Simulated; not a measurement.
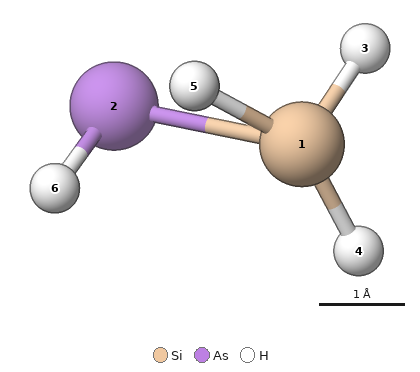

Figure 1. The structure as given in the input (ball-and-stick view, seen on its broad side; atoms are numbered from 1 in the order of the input). Bond lengths as drawn: As–H 1.55 Å, As–Si 2.49 Å and H–Si 1.51 to 1.60 Å.

## Run report: SiAsH4 (charge −1), molecular dynamics (part 1 of 5)

The run: molecular dynamics of SiAsH4, charge −1. Method and program: RKS BLYP-D4/def2-TZVP.

It belongs to a series of runs on one base structure; here: dynamics from the highest image of the converged band. Figures and captions count atoms from 1; the log counts them from 0 in places.

**The program's output**
```
Engine: dft, x86_64-unknown-linux-gnu
Functional definition: BLYP
  parameter beta = 0.0042
  parameter a = 0.04918
  parameter b = 0.132
  parameter c = 0.2533
  parameter d = 0.349
  exchange = b88_x(beta = beta)
  correlation = lyp_c(a = a, b = b, c = c, d = d)
801 factors; their error is unknown
mean field evaluation 1: about -68782.9960 eV, gradient 2.8e1 eV
mean field evaluation 2: about -68778.7863 eV, gradient 4.6e1 eV
mean field evaluation 4: about -68784.2808 eV, gradient 3.0e0 eV
mean field evaluation 8: about -68784.3179 eV, gradient 1.0e-1 eV
mean field evaluation 16: about -68784.3179 eV, gradient 2.4e-5 eV
mean field -68784.31793571 eV, -2527.7770604521 hartree, gradient 2.4e-5 eV, S^2 0.000000; 0 other end points of the search recorded, 0 dependent functions left out
the calculation of the forces begins
reference -68784.31823803 eV, -2527.7770715623 hartree; 26, 26 occupied and 83, 83 virtual orbitals, 801 factors
md step     0: t =     0.00 fs  T =   300.0 K  F+E_penalty+E_count = -68784.63297025 eV  E_kin = 0.155112 eV  conserved = -68784.47785825 eV  (27 SCF iters)
these checks for a lower state are left out or cut short: starts, cluster_reference, orbital_swaps, neighbouring_geometries, increment
801 factors; their error is unknown
mean field -68784.31693047 eV, -2527.7770235101 hartree, gradient 2.2e-5 eV, S^2 0.000000; 0 other end points of the search recorded, 0 dependent functions left out
the calculation of the forces begins
reference -68784.31723248 eV, -2527.7770346087 hartree; 26, 26 occupied and 83, 83 virtual orbitals, 801 factors
md step     1: t =     0.50 fs  T =   297.9 K  F+E_penalty+E_count = -68784.63191117 eV  E_kin = 0.154050 eV  conserved = -68784.47786124 eV  (31 SCF iters, 3 dispersion substeps)
[... from here on the SCF iterations and repeated set-up lines of each step are left out, up to the last step ...]
md step     2: t =     1.00 fs  T =   291.4 K  F+E_penalty+E_count = -68784.62853468 eV  E_kin = 0.150688 eV  conserved = -68784.47784716 eV  (31 SCF iters, 3 dispersion substeps)
md step     3: t =     1.50 fs  T =   281.0 K  F+E_penalty+E_count = -68784.62310395 eV  E_kin = 0.145288 eV  conserved = -68784.47781607 eV  (30 SCF iters, 3 dispersion substeps)
md step     4: t =     2.00 fs  T =   267.6 K  F+E_penalty+E_count = -68784.61614577 eV  E_kin = 0.138375 eV  conserved = -68784.47777086 eV  (30 SCF iters, 3 dispersion substeps)
md step     5: t =     2.50 fs  T =   252.8 K  F+E_penalty+E_count = -68784.60840264 eV  E_kin = 0.130685 eV  conserved = -68784.47771725 eV  (30 SCF iters, 3 dispersion substeps)
md step     6: t =     3.00 fs  T =   238.0 K  F+E_penalty+E_count = -68784.60074115 eV  E_kin = 0.123078 eV  conserved = -68784.47766318 eV  (31 SCF iters, 3 dispersion substeps)
md step     7: t =     3.50 fs  T =   225.1 K  F+E_penalty+E_count = -68784.59402775 eV  E_kin = 0.116410 eV  conserved = -68784.47761730 eV  (31 SCF iters, 3 dispersion substeps)
md step     8: t =     4.00 fs  T =   215.5 K  F+E_penalty+E_count = -68784.58899400 eV  E_kin = 0.111407 eV  conserved = -68784.47758718 eV  (31 SCF iters, 3 dispersion substeps)
md step     9: t =     4.50 fs  T =   209.9 K  F+E_penalty+E_count = -68784.58612024 eV  E_kin = 0.108543 eV  conserved = -68784.47757736 eV  (30 SCF iters, 3 dispersion substeps)
md step    10: t =     5.00 fs  T =   208.8 K  F+E_penalty+E_count = -68784.58556543 eV  E_kin = 0.107977 eV  conserved = -68784.47758831 eV  (30 SCF iters, 3 dispersion substeps)
md step    11: t =     5.50 fs  T =   211.9 K  F+E_penalty+E_count = -68784.58716049 eV  E_kin = 0.109544 eV  conserved = -68784.47761634 eV  (30 SCF iters, 3 dispersion substeps)
md step    12: t =     6.00 fs  T =   218.2 K  F+E_penalty+E_count = -68784.59046526 eV  E_kin = 0.112811 eV  conserved = -68784.47765454 eV  (30 SCF iters, 3 dispersion substeps)
md step    13: t =     6.50 fs  T =   226.6 K  F+E_penalty+E_count = -68784.59487395 eV  E_kin = 0.117179 eV  conserved = -68784.47769517 eV  (30 SCF iters, 3 dispersion substeps)
md step    14: t =     7.00 fs  T =   236.0 K  F+E_penalty+E_count = -68784.59974013 eV  E_kin = 0.122010 eV  conserved = -68784.47773059 eV  (30 SCF iters, 3 dispersion substeps)
md step    15: t =     7.50 fs  T =   245.1 K  F+E_penalty+E_count = -68784.60449671 eV  E_kin = 0.126742 eV  conserved = -68784.47775515 eV  (30 SCF iters, 3 dispersion substeps)
md step    16: t =     8.00 fs  T =   253.3 K  F+E_penalty+E_count = -68784.60874806 eV  E_kin = 0.130982 eV  conserved = -68784.47776561 eV  (30 SCF iters, 3 dispersion substeps)
md step    17: t =     8.50 fs  T =   260.3 K  F+E_penalty+E_count = -68784.61232481 eV  E_kin = 0.134564 eV  conserved = -68784.47776117 eV  (28 SCF iters, 3 dispersion substeps)
md step    18: t =     9.00 fs  T =   266.0 K  F+E_penalty+E_count = -68784.61530118 eV  E_kin = 0.137558 eV  conserved = -68784.47774290 eV  (30 SCF iters, 3 dispersion substeps)
md step    19: t =     9.50 fs  T =   271.3 K  F+E_penalty+E_count = -68784.61798081 eV  E_kin = 0.140267 eV  conserved = -68784.47771338 eV  (30 SCF iters, 3 dispersion substeps)
md step    20: t =    10.00 fs  T =   276.9 K  F+E_penalty+E_count = -68784.62085958 eV  E_kin = 0.143184 eV  conserved = -68784.47767574 eV  (30 SCF iters, 3 dispersion substeps)
md step    21: t =    10.50 fs  T =   284.2 K  F+E_penalty+E_count = -68784.62457479 eV  E_kin = 0.146941 eV  conserved = -68784.47763364 eV  (30 SCF iters, 3 dispersion substeps)
md step    22: t =    11.00 fs  T =   294.5 K  F+E_penalty+E_count = -68784.62984585 eV  E_kin = 0.152255 eV  conserved = -68784.47759076 eV  (32 SCF iters, 3 dispersion substeps)
md step    23: t =    11.50 fs  T =   309.2 K  F+E_penalty+E_count = -68784.63741105 eV  E_kin = 0.159860 eV  conserved = -68784.47755083 eV  (32 SCF iters, 3 dispersion substeps)
md step    24: t =    12.00 fs  T =   329.7 K  F+E_penalty+E_count = -68784.64796106 eV  E_kin = 0.170444 eV  conserved = -68784.47751751 eV  (32 SCF iters, 3 dispersion substeps)
md step    25: t =    12.50 fs  T =   357.0 K  F+E_penalty+E_count = -68784.66206758 eV  E_kin = 0.184573 eV  conserved = -68784.47749429 eV  (32 SCF iters, 3 dispersion substeps)
md step    26: t =    13.00 fs  T =   391.9 K  F+E_penalty+E_count = -68784.68010742 eV  E_kin = 0.202623 eV  conserved = -68784.47748448 eV  (30 SCF iters, 3 dispersion substeps)
md step    27: t =    13.50 fs  T =   434.6 K  F+E_penalty+E_count = -68784.70218881 eV  E_kin = 0.224698 eV  conserved = -68784.47749114 eV  (30 SCF iters, 3 dispersion substeps)
md step    28: t =    14.00 fs  T =   484.7 K  F+E_penalty+E_count = -68784.72810264 eV  E_kin = 0.250586 eV  conserved = -68784.47751657 eV  (31 SCF iters, 3 dispersion substeps)
md step    29: t =    14.50 fs  T =   541.1 K  F+E_penalty+E_count = -68784.75732898 eV  E_kin = 0.279767 eV  conserved = -68784.47756194 eV  (31 SCF iters, 3 dispersion substeps)
md step    30: t =    15.00 fs  T =   602.4 K  F+E_penalty+E_count = -68784.78910428 eV  E_kin = 0.311477 eV  conserved = -68784.47762721 eV  (31 SCF iters, 3 dispersion substeps)
md step    31: t =    15.50 fs  T =   666.9 K  F+E_penalty+E_count = -68784.82250492 eV  E_kin = 0.344795 eV  conserved = -68784.47770966 eV  (30 SCF iters, 3 dispersion substeps)
md step    32: t =    16.00 fs  T =   732.4 K  F+E_penalty+E_count = -68784.85650796 eV  E_kin = 0.378705 eV  conserved = -68784.47780309 eV  (31 SCF iters, 3 dispersion substeps)
md step    33: t =    16.50 fs  T =   797.1 K  F+E_penalty+E_count = -68784.89005012 eV  E_kin = 0.412155 eV  conserved = -68784.47789545 eV  (31 SCF iters, 3 dispersion substeps)
md step    34: t =    17.00 fs  T =   859.1 K  F+E_penalty+E_count = -68784.92215586 eV  E_kin = 0.444189 eV  conserved = -68784.47796722 eV  (30 SCF iters, 3 dispersion substeps)
md step    35: t =    17.50 fs  T =   917.1 K  F+E_penalty+E_count = -68784.95217705 eV  E_kin = 0.474182 eV  conserved = -68784.47799524 eV  (29 SCF iters, 3 dispersion substeps)
md step    36: t =    18.00 fs  T =   971.2 K  F+E_penalty+E_count = -68784.98010837 eV  E_kin = 0.502150 eV  conserved = -68784.47795835 eV  (28 SCF iters, 3 dispersion substeps)
md step    37: t =    18.50 fs  T =  1023.2 K  F+E_penalty+E_count = -68785.00687156 eV  E_kin = 0.529023 eV  conserved = -68784.47784887 eV  (29 SCF iters, 3 dispersion substeps)
md step    38: t =    19.00 fs  T =  1076.7 K  F+E_penalty+E_count = -68785.03439909 eV  E_kin = 0.556716 eV  conserved = -68784.47768356 eV  (29 SCF iters, 3 dispersion substeps)
md step    39: t =    19.50 fs  T =  1137.0 K  F+E_penalty+E_count = -68785.06535886 eV  E_kin = 0.587850 eV  conserved = -68784.47750849 eV  (29 SCF iters, 3 dispersion substeps)
md step    40: t =    20.00 fs  T =  1208.9 K  F+E_penalty+E_count = -68785.10246514 eV  E_kin = 0.625075 eV  conserved = -68784.47739016 eV  (29 SCF iters, 3 dispersion substeps)
md step    41: t =    20.50 fs  T =  1296.1 K  F+E_penalty+E_count = -68785.14752056 eV  E_kin = 0.670130 eV  conserved = -68784.47739071 eV  (29 SCF iters, 3 dispersion substeps)
md step    42: t =    21.00 fs  T =  1398.4 K  F+E_penalty+E_count = -68785.20054770 eV  E_kin = 0.723010 eV  conserved = -68784.47753785 eV  (29 SCF iters, 3 dispersion substeps)
md step    43: t =    21.50 fs  T =  1511.7 K  F+E_penalty+E_count = -68785.25942509 eV  E_kin = 0.781616 eV  conserved = -68784.47780896 eV  (29 SCF iters, 3 dispersion substeps)
md step    44: t =    22.00 fs  T =  1628.7 K  F+E_penalty+E_count = -68785.32024293 eV  E_kin = 0.842103 eV  conserved = -68784.47813972 eV  (29 SCF iters, 3 dispersion substeps)
md step    45: t =    22.50 fs  T =  1740.3 K  F+E_penalty+E_count = -68785.37824931 eV  E_kin = 0.899797 eV  conserved = -68784.47845217 eV  (30 SCF iters, 3 dispersion substeps)
md step    46: t =    23.00 fs  T =  1838.0 K  F+E_penalty+E_count = -68785.42898436 eV  E_kin = 0.950299 eV  conserved = -68784.47868569 eV  (30 SCF iters, 3 dispersion substeps)
md step    47: t =    23.50 fs  T =  1915.4 K  F+E_penalty+E_count = -68785.46916572 eV  E_kin = 0.990353 eV  conserved = -68784.47881293 eV  (30 SCF iters, 3 dispersion substeps)
md step    48: t =    24.00 fs  T =  1969.4 K  F+E_penalty+E_count = -68785.49709373 eV  E_kin = 1.018256 eV  conserved = -68784.47883773 eV  (29 SCF iters, 3 dispersion substeps)
md step    49: t =    24.50 fs  T =  1999.5 K  F+E_penalty+E_count = -68785.51259814 eV  E_kin = 1.033815 eV  conserved = -68784.47878326 eV  (30 SCF iters, 3 dispersion substeps)
md step    50: t =    25.00 fs  T =  2007.6 K  F+E_penalty+E_count = -68785.51669469 eV  E_kin = 1.038016 eV  conserved = -68784.47867912 eV  (30 SCF iters, 3 dispersion substeps)
md step    51: t =    25.50 fs  T =  1997.1 K  F+E_penalty+E_count = -68785.51114243 eV  E_kin = 1.032590 eV  conserved = -68784.47855239 eV  (30 SCF iters, 3 dispersion substeps)
md step    52: t =    26.00 fs  T =  1972.0 K  F+E_penalty+E_count = -68785.49804282 eV  E_kin = 1.019622 eV  conserved = -68784.47842122 eV  (29 SCF iters, 3 dispersion substeps)
md step    53: t =    26.50 fs  T =  1936.5 K  F+E_penalty+E_count = -68785.47955729 eV  E_kin = 1.001261 eV  conserved = -68784.47829613 eV  (29 SCF iters, 3 dispersion substeps)
md step    54: t =    27.00 fs  T =  1894.6 K  F+E_penalty+E_count = -68785.45774084 eV  E_kin = 0.979559 eV  conserved = -68784.47818192 eV  (29 SCF iters, 3 dispersion substeps)
md step    55: t =    27.50 fs  T =  1849.7 K  F+E_penalty+E_count = -68785.43446320 eV  E_kin = 0.956383 eV  conserved = -68784.47808039 eV  (29 SCF iters, 3 dispersion substeps)
md step    56: t =    28.00 fs  T =  1805.3 K  F+E_penalty+E_count = -68785.41138015 eV  E_kin = 0.933389 eV  conserved = -68784.47799122 eV  (28 SCF iters, 3 dispersion substeps)
md step    57: t =    28.50 fs  T =  1763.9 K  F+E_penalty+E_count = -68785.38993330 eV  E_kin = 0.912020 eV  conserved = -68784.47791377 eV  (30 SCF iters, 3 dispersion substeps)
md step    58: t =    29.00 fs  T =  1728.1 K  F+E_penalty+E_count = -68785.37135967 eV  E_kin = 0.893512 eV  conserved = -68784.47784765 eV  (29 SCF iters, 3 dispersion substeps)
md step    59: t =    29.50 fs  T =  1699.9 K  F+E_penalty+E_count = -68785.35670034 eV  E_kin = 0.878907 eV  conserved = -68784.47779313 eV  (29 SCF iters, 3 dispersion substeps)
md step    60: t =    30.00 fs  T =  1680.8 K  F+E_penalty+E_count = -68785.34680108 eV  E_kin = 0.869050 eV  conserved = -68784.47775109 eV  (29 SCF iters, 3 dispersion substeps)
md step    61: t =    30.50 fs  T =  1672.2 K  F+E_penalty+E_count = -68785.34230221 eV  E_kin = 0.864579 eV  conserved = -68784.47772324 eV  (29 SCF iters, 3 dispersion substeps)
md step    62: t =    31.00 fs  T =  1674.7 K  F+E_penalty+E_count = -68785.34361660 eV  E_kin = 0.865905 eV  conserved = -68784.47771154 eV  (29 SCF iters, 3 dispersion substeps)
md step    63: t =    31.50 fs  T =  1688.8 K  F+E_penalty+E_count = -68785.35089947 eV  E_kin = 0.873181 eV  conserved = -68784.47771805 eV  (29 SCF iters, 3 dispersion substeps)
md step    64: t =    32.00 fs  T =  1714.1 K  F+E_penalty+E_count = -68785.36401343 eV  E_kin = 0.886269 eV  conserved = -68784.47774485 eV  (29 SCF iters, 3 dispersion substeps)
md step    65: t =    32.50 fs  T =  1749.8 K  F+E_penalty+E_count = -68785.38249297 eV  E_kin = 0.904699 eV  conserved = -68784.47779348 eV  (29 SCF iters, 3 dispersion substeps)
md step    66: t =    33.00 fs  T =  1794.2 K  F+E_penalty+E_count = -68785.40551566 eV  E_kin = 0.927651 eV  conserved = -68784.47786463 eV  (29 SCF iters, 3 dispersion substeps)
md step    67: t =    33.50 fs  T =  1845.0 K  F+E_penalty+E_count = -68785.43188717 eV  E_kin = 0.953929 eV  conserved = -68784.47795809 eV  (29 SCF iters, 3 dispersion substeps)
md step    68: t =    34.00 fs  T =  1899.2 K  F+E_penalty+E_count = -68785.46004377 eV  E_kin = 0.981972 eV  conserved = -68784.47807205 eV  (29 SCF iters, 3 dispersion substeps)
md step    69: t =    34.50 fs  T =  1953.2 K  F+E_penalty+E_count = -68785.48808170 eV  E_kin = 1.009879 eV  conserved = -68784.47820243 eV  (29 SCF iters, 3 dispersion substeps)
md step    70: t =    35.00 fs  T =  2002.7 K  F+E_penalty+E_count = -68785.51382243 eV  E_kin = 1.035480 eV  conserved = -68784.47834246 eV  (30 SCF iters, 3 dispersion substeps)
md step    71: t =    35.50 fs  T =  2043.2 K  F+E_penalty+E_count = -68785.53492128 eV  E_kin = 1.056440 eV  conserved = -68784.47848113 eV  (29 SCF iters, 3 dispersion substeps)
md step    72: t =    36.00 fs  T =  2070.3 K  F+E_penalty+E_count = -68785.54903525 eV  E_kin = 1.070432 eV  conserved = -68784.47860342 eV  (28 SCF iters, 3 dispersion substeps)
md step    73: t =    36.50 fs  T =  2079.9 K  F+E_penalty+E_count = -68785.55405621 eV  E_kin = 1.075366 eV  conserved = -68784.47869019 eV  (28 SCF iters, 3 dispersion substeps)
md step    74: t =    37.00 fs  T =  2068.9 K  F+E_penalty+E_count = -68785.54840089 eV  E_kin = 1.069680 eV  conserved = -68784.47872063 eV  (29 SCF iters, 3 dispersion substeps)
md step    75: t =    37.50 fs  T =  2035.9 K  F+E_penalty+E_count = -68785.53132212 eV  E_kin = 1.052645 eV  conserved = -68784.47867732 eV  (26 SCF iters, 3 dispersion substeps)
md step    76: t =    38.00 fs  T =  1981.7 K  F+E_penalty+E_count = -68785.50317157 eV  E_kin = 1.024618 eV  conserved = -68784.47855307 eV  (28 SCF iters, 3 dispersion substeps)
md step    77: t =    38.50 fs  T =  1909.2 K  F+E_penalty+E_count = -68785.46551061 eV  E_kin = 0.987152 eV  conserved = -68784.47835868 eV  (29 SCF iters, 3 dispersion substeps)
md step    78: t =    39.00 fs  T =  1823.5 K  F+E_penalty+E_count = -68785.42096110 eV  E_kin = 0.942836 eV  conserved = -68784.47812560 eV  (29 SCF iters, 3 dispersion substeps)
md step    79: t =    39.50 fs  T =  1730.7 K  F+E_penalty+E_count = -68785.37275720 eV  E_kin = 0.894856 eV  conserved = -68784.47790090 eV  (28 SCF iters, 3 dispersion substeps)
md step    80: t =    40.00 fs  T =  1636.9 K  F+E_penalty+E_count = -68785.32407259 eV  E_kin = 0.846340 eV  conserved = -68784.47773274 eV  (28 SCF iters, 3 dispersion substeps)
md step    81: t =    40.50 fs  T =  1546.6 K  F+E_penalty+E_count = -68785.27732431 eV  E_kin = 0.799671 eV  conserved = -68784.47765293 eV  (30 SCF iters, 3 dispersion substeps)
md step    82: t =    41.00 fs  T =  1462.2 K  F+E_penalty+E_count = -68785.23370615 eV  E_kin = 0.756042 eV  conserved = -68784.47766450 eV  (30 SCF iters, 3 dispersion substeps)
md step    83: t =    41.50 fs  T =  1383.6 K  F+E_penalty+E_count = -68785.19312283 eV  E_kin = 0.715380 eV  conserved = -68784.47774319 eV  (30 SCF iters, 3 dispersion substeps)
md step    84: t =    42.00 fs  T =  1308.7 K  F+E_penalty+E_count = -68785.15451532 eV  E_kin = 0.676666 eV  conserved = -68784.47784970 eV  (29 SCF iters, 3 dispersion substeps)
md step    85: t =    42.50 fs  T =  1234.8 K  F+E_penalty+E_count = -68785.11640864 eV  E_kin = 0.638463 eV  conserved = -68784.47794599 eV  (30 SCF iters, 3 dispersion substeps)
md step    86: t =    43.00 fs  T =  1159.4 K  F+E_penalty+E_count = -68785.07745463 eV  E_kin = 0.599448 eV  conserved = -68784.47800677 eV  (30 SCF iters, 3 dispersion substeps)
md step    87: t =    43.50 fs  T =  1080.7 K  F+E_penalty+E_count = -68785.03680020 eV  E_kin = 0.558777 eV  conserved = -68784.47802349 eV  (30 SCF iters, 3 dispersion substeps)
md step    88: t =    44.00 fs  T =   998.4 K  F+E_penalty+E_count = -68784.99422223 eV  E_kin = 0.516222 eV  conserved = -68784.47800070 eV  (29 SCF iters, 3 dispersion substeps)
md step    89: t =    44.50 fs  T =   913.1 K  F+E_penalty+E_count = -68784.95007335 eV  E_kin = 0.472124 eV  conserved = -68784.47794949 eV  (30 SCF iters, 3 dispersion substeps)
md step    90: t =    45.00 fs  T =   826.3 K  F+E_penalty+E_count = -68784.90512865 eV  E_kin = 0.427247 eV  conserved = -68784.47788154 eV  (30 SCF iters, 3 dispersion substeps)
md step    91: t =    45.50 fs  T =   740.0 K  F+E_penalty+E_count = -68784.86041575 eV  E_kin = 0.382609 eV  conserved = -68784.47780714 eV  (30 SCF iters, 3 dispersion substeps)
md step    92: t =    46.00 fs  T =   656.3 K  F+E_penalty+E_count = -68784.81706985 eV  E_kin = 0.339337 eV  conserved = -68784.47773268 eV  (31 SCF iters, 3 dispersion substeps)
md step    93: t =    46.50 fs  T =   577.5 K  F+E_penalty+E_count = -68784.77623513 eV  E_kin = 0.298573 eV  conserved = -68784.47766201 eV  (31 SCF iters, 3 dispersion substeps)
md step    94: t =    47.00 fs  T =   505.6 K  F+E_penalty+E_count = -68784.73900393 eV  E_kin = 0.261407 eV  conserved = -68784.47759734 eV  (31 SCF iters, 3 dispersion substeps)
md step    95: t =    47.50 fs  T =   442.6 K  F+E_penalty+E_count = -68784.70638142 eV  E_kin = 0.228842 eV  conserved = -68784.47753959 eV  (29 SCF iters, 3 dispersion substeps)
md step    96: t =    48.00 fs  T =   390.2 K  F+E_penalty+E_count = -68784.67926469 eV  E_kin = 0.201774 eV  conserved = -68784.47749034 eV  (31 SCF iters, 3 dispersion substeps)
md step    97: t =    48.50 fs  T =   350.0 K  F+E_penalty+E_count = -68784.65842105 eV  E_kin = 0.180970 eV  conserved = -68784.47745095 eV  (31 SCF iters, 3 dispersion substeps)
md step    98: t =    49.00 fs  T =   323.1 K  F+E_penalty+E_count = -68784.64446300 eV  E_kin = 0.167039 eV  conserved = -68784.47742373 eV  (31 SCF iters, 3 dispersion substeps)
md step    99: t =    49.50 fs  T =   310.2 K  F+E_penalty+E_count = -68784.63781262 eV  E_kin = 0.160401 eV  conserved = -68784.47741144 eV  (31 SCF iters, 3 dispersion substeps)
md step   100: t =    50.00 fs  T =   311.9 K  F+E_penalty+E_count = -68784.63865788 eV  E_kin = 0.161241 eV  conserved = -68784.47741730 eV  (32 SCF iters, 3 dispersion substeps)
md step   101: t =    50.50 fs  T =   327.7 K  F+E_penalty+E_count = -68784.64690389 eV  E_kin = 0.169460 eV  conserved = -68784.47744434 eV  (32 SCF iters, 3 dispersion substeps)
md step   102: t =    51.00 fs  T =   357.1 K  F+E_penalty+E_count = -68784.66212737 eV  E_kin = 0.184632 eV  conserved = -68784.47749492 eV  (32 SCF iters, 3 dispersion substeps)
md step   103: t =    51.50 fs  T =   398.4 K  F+E_penalty+E_count = -68784.68354400 eV  E_kin = 0.205974 eV  conserved = -68784.47756975 eV  (29 SCF iters, 3 dispersion substeps)
md step   104: t =    52.00 fs  T =   449.4 K  F+E_penalty+E_count = -68784.71000113 eV  E_kin = 0.232334 eV  conserved = -68784.47766731 eV  (29 SCF iters, 3 dispersion substeps)
md step   105: t =    52.50 fs  T =   507.2 K  F+E_penalty+E_count = -68784.74000728 eV  E_kin = 0.262224 eV  conserved = -68784.47778307 eV  (29 SCF iters, 3 dispersion substeps)
md step   106: t =    53.00 fs  T =   568.4 K  F+E_penalty+E_count = -68784.77180997 eV  E_kin = 0.293901 eV  conserved = -68784.47790866 eV  (30 SCF iters, 3 dispersion substeps)
md step   107: t =    53.50 fs  T =   629.5 K  F+E_penalty+E_count = -68784.80353249 eV  E_kin = 0.325501 eV  conserved = -68784.47803159 eV  (30 SCF iters, 3 dispersion substeps)
md step   108: t =    54.00 fs  T =   687.1 K  F+E_penalty+E_count = -68784.83337313 eV  E_kin = 0.355239 eV  conserved = -68784.47813453 eV  (30 SCF iters, 3 dispersion substeps)
md step   109: t =    54.50 fs  T =   738.2 K  F+E_penalty+E_count = -68784.85986393 eV  E_kin = 0.381665 eV  conserved = -68784.47819848 eV  (30 SCF iters, 3 dispersion substeps)
```

Run time: the BLYP-D4/def2-TZVP dynamics run behind this (6 atoms in its input) took 2.8 min of wall time on 2 threads of Intel Xeon 6975P-C (Granite Rapids), with a peak memory of 0.18 GiB. The command was `dft run input.yaml --threads 2 --pin off --max-ram 3072MiB --backend cpu --events-out ev --progress --plain --runs-dir out`. The host was shared, and the program was a development build.
